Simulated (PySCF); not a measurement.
## NMR shielding calculation of C3H12N2Si2

- system: C3H12N2Si2
- method: GIAO revPBE/cc-pVDZ NMR shielding, non-relativistic, IEF-PCM tetrahydrofuran (PySCF 2.14.0)

The geometry comes from this level: GFN2-xTB. It belongs to a series of runs on one base structure; here: solvent tetrahydrofuran; revPBE/cc-pVDZ; damp 0.2. Figures and captions count atoms from 1; the log counts them from 0 in places.

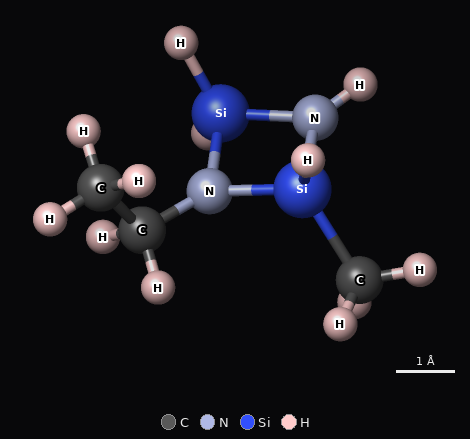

The input geometry (ball-and-stick view, seen at a tilt). Bond lengths as drawn: C–C 1.53 Å, C–H 1.08 to 1.10 Å, C–N 1.43 Å, C–Si 1.89 Å, H–N 1.00 Å, H–Si 1.46 to 1.47 Å and N–Si 1.74 to 1.75 Å.

Input file:
```
{"job": {"kind": "nmr", "xc": "revPBE", "basis": "cc-pVDZ", "solvent": "tetrahydrofuran", "pop": true, "scf": {"damp": 0.2}}, "charge": 0, "multiplicity": 1}
C     -2.165597    -0.794530    -1.104445
C     -1.221610     0.406805    -1.035554
N     -0.334622     0.350982     0.087689
Si    -0.596193     0.744658     1.764155
N      0.978696     0.039200     1.963050
Si     1.170790    -0.505192     0.318500
C      2.647065     0.187171    -0.636047
H     -2.774560    -0.834071    -0.204541
H     -1.586871    -1.712505    -1.170358
H     -2.816828    -0.721482    -1.972636
H     -0.628283     0.449730    -1.955898
H     -1.815714     1.325745    -0.973642
H     -0.668956     2.183136     2.005973
H     -1.663184     0.005980     2.439382
H      1.529402    -0.121331     2.784386
H      1.077312    -1.965599     0.184144
H      2.703352     1.267991    -0.556257
H      3.575444    -0.227237    -0.257312
H      2.580554    -0.070202    -1.688052
```

The first line tells a small driver script what to run in PySCF; the rest is the geometry in Å.

Machine: 1 CPU thread, shared host.

Run as:
```bash
OMP_NUM_THREADS=1 python <driver script> task.json out
```

The program's output:
```
damping 0.20 in the first 6 cycles
final grid: 143928 points
cycle   1  E = -809.7150990486  dE =  6.683e-01  |g| = 8.475e-01  |ddm| = 8.110e+00
cycle   2  E = -809.6250838996  dE =  9.002e-02  |g| = 1.048e+00  |ddm| = 3.069e+00
cycle   3  E = -809.4644098726  dE =  1.607e-01  |g| = 1.371e+00  |ddm| = 3.563e+00
cycle   4  E = -808.8811026491  dE =  5.833e-01  |g| = 1.977e+00  |ddm| = 4.935e+00
cycle   5  E = -808.2495720769  dE =  6.315e-01  |g| = 2.682e+00  |ddm| = 6.714e+00
cycle   6  E = -799.4721967212  dE =  8.777e+00  |g| = 4.763e+00  |ddm| = 1.860e+01
cycle   7  E = -761.2472434990  dE =  3.822e+01  |g| = 1.107e+01  |ddm| = 3.540e+01
cycle   8  E = -804.8101027053  dE = -4.356e+01  |g| = 4.425e+00  |ddm| = 2.719e+01
cycle   9  E = -808.9369488988  dE = -4.127e+00  |g| = 1.857e+00  |ddm| = 7.306e+00
cycle  10  E = -809.5260977282  dE = -5.891e-01  |g| = 1.215e+00  |ddm| = 3.773e+00
cycle  11  E = -809.8434740474  dE = -3.174e-01  |g| = 4.536e-01  |ddm| = 1.995e+00
cycle  12  E = -809.8777281870  dE = -3.425e-02  |g| = 2.550e-01  |ddm| = 9.004e-01
cycle  13  E = -809.8903814830  dE = -1.265e-02  |g| = 1.041e-01  |ddm| = 4.662e-01
cycle  14  E = -809.8928424860  dE = -2.461e-03  |g| = 2.698e-02  |ddm| = 2.116e-01
cycle  15  E = -809.8930204012  dE = -1.779e-04  |g| = 8.125e-03  |ddm| = 5.800e-02
cycle  16  E = -809.8930387025  dE = -1.830e-05  |g| = 1.685e-03  |ddm| = 2.000e-02
cycle  17  E = -809.8930393996  dE = -6.971e-07  |g| = 2.333e-04  |ddm| = 3.170e-03
cycle  18  E = -809.8930394159  dE = -1.625e-08  |g| = 6.653e-05  |ddm| = 7.661e-04
cycle  19  E = -809.8930394169  dE = -9.929e-10  |g| = 3.530e-05  |ddm| = 2.171e-04
cycle  20  E = -809.8930394172  dE = -3.236e-10  |g| = 8.884e-06  |ddm| = 7.731e-05
converged SCF energy = -809.8930394172

GIAO shielding tensors (ppm)
atom      isotropic    diamagn.    paramagn.     s11        s22        s33       span
  0 C      172.493     246.513     -74.020    155.979    168.572    192.929     36.950
  1 C      153.058     244.037     -90.979    130.400    151.692    177.081     46.681
  2 N      218.717     310.483     -91.766    178.037    219.495    258.619     80.582
  3 Si     428.225     886.253    -458.028    385.566    422.983    476.125     90.559
  4 N      255.261     310.117     -54.855    218.016    260.685    287.083     69.067
  5 Si     406.244     886.865    -480.621    347.199    426.665    444.867     97.668
  6 C      191.476     245.372     -53.896    181.857    189.441    203.129     21.272
  7 H       30.666      31.141      -0.476     27.329     29.677     34.991      7.662
  8 H       30.694      32.238      -1.544     27.324     30.113     34.645      7.322
  9 H       30.757      28.260       2.498     27.050     27.750     37.472     10.422
 10 H       28.764      32.245      -3.481     23.032     29.624     33.636     10.605
 11 H       28.767      30.353      -1.586     23.311     28.747     34.242     10.931
 12 H       25.767      31.950      -6.183     22.443     22.927     31.932      9.489
 13 H       25.486      32.144      -6.658     22.322     23.315     30.821      8.498
 14 H       32.125      31.851       0.274     24.841     27.213     44.321     19.480
 15 H       25.374      32.949      -7.575     22.118     23.593     30.412      8.293
 16 H       31.460      30.737       0.723     27.982     29.416     36.982      8.999
 17 H       31.419      28.268       3.150     27.987     28.641     37.628      9.641
 18 H       31.258      30.679       0.579     27.447     29.303     37.024      9.577
```

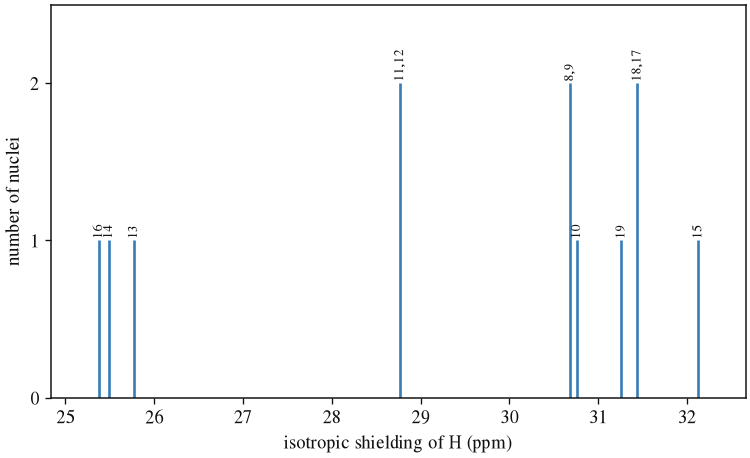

Isotropic shieldings of the hydrogen nuclei in this fixed geometry, labelled by atom number; shielding grows to the right, so chemical shift grows to the left. The least shielded is H16 (25.4 ppm), the most shielded H15 (32.1 ppm).

Summary:

- outcome: converged
- total energy: −809.893039 hartree
- HOMO: −4.72 eV
- LUMO: −0.51 eV
- dipole moment: 0.87 D
- isotropic shielding, C: 153.1 to 191.5 ppm
- isotropic shielding, N: 218.7 to 255.3 ppm
- isotropic shielding, Si: 406.2 to 428.2 ppm
- isotropic shielding, H: 25.4 to 32.1 ppm
- wall time: 26 s
- peak memory: 0.9 GiB

Remarks:

Settings noted for this run: solvent tetrahydrofuran; revPBE/cc-pVDZ; damp 0.2.

Hardware used: one thread of AMD EPYC 9R14. The machine was shared with other jobs.
